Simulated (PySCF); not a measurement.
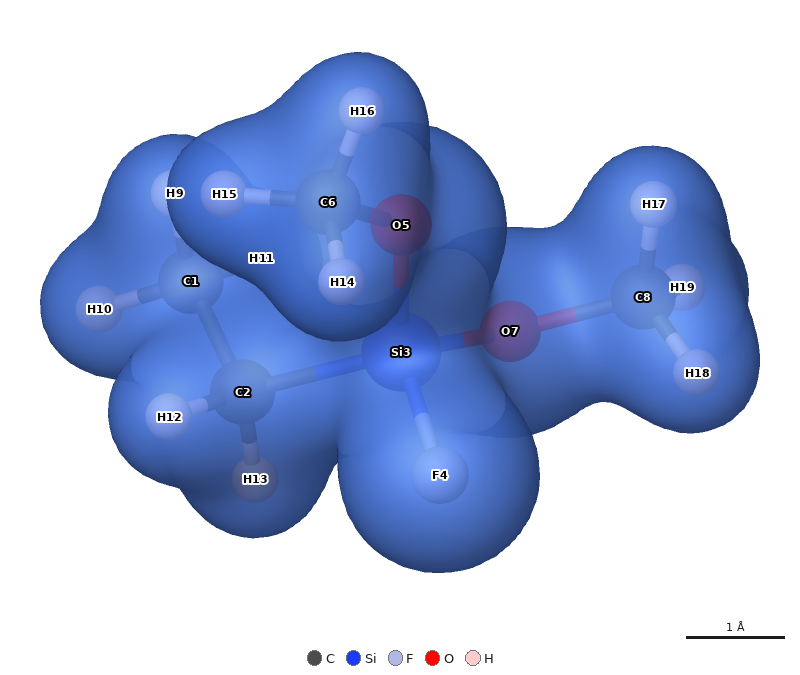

*C$_{4}$H$_{11}$FO$_{2}$Si (SMILES CC[Si](F)(OC)OC). Isosurface of the electron density at 0.2 e/Å³ (blue), seen from one side.*

Geometry: GFN2-xTB.

Computed with PBE0/pcSseg-1, SCF density, gas phase, non-relativistic (PySCF 2.14.0).

```xyz
19

C    -2.2426   -0.5689   -0.7190
C    -1.5774   -0.4656    0.6524
Si    0.2836   -0.1474    0.5733
F     0.8336    0.0141    2.0973
O     0.7664    1.1863   -0.2095
C     0.4972    2.5334    0.0874
O     0.9525   -1.4276   -0.1264
C     2.2973   -1.6806   -0.4523
H    -2.0937    0.3448   -1.2896
H    -3.3126   -0.7399   -0.6151
H    -1.8124   -1.3922   -1.2819
H    -2.0505    0.3395    1.2178
H    -1.7735   -1.3824    1.2077
H     0.7815    2.7669    1.1148
H    -0.5648    2.7498   -0.0450
H     1.0803    3.1441   -0.6020
H     2.6888   -0.8952   -1.0996
H     2.9037   -1.7309    0.4533
H     2.3326   -2.6389   -0.9707
```

Q: Which contacts does the surface bridge?

A: At this value the surface is in one piece. It bridges the sampled C–O (1.41 Å), C–C (1.53 Å), Si–O (1.60 Å) and Si–F (1.63 Å) contacts, where the density stays above the isovalue. On the grid the lowest density along these lines, outside the cores, is 1.7 e/Å³ (C–O, 1.41 Å), 1.6 e/Å³ (C–C, 1.53 Å), 1 e/Å³ (Si–O, 1.60 Å) and 0.87 e/Å³ (Si–F, 1.63 Å).

Cost: the PBE0/pcSseg-1 NMR shielding run behind this (19 atoms in its input) needed 48 s (wall time) on one thread of Arm Neoverse V1, with a peak memory of 0.88 GiB. The host was shared, so the time is rough.
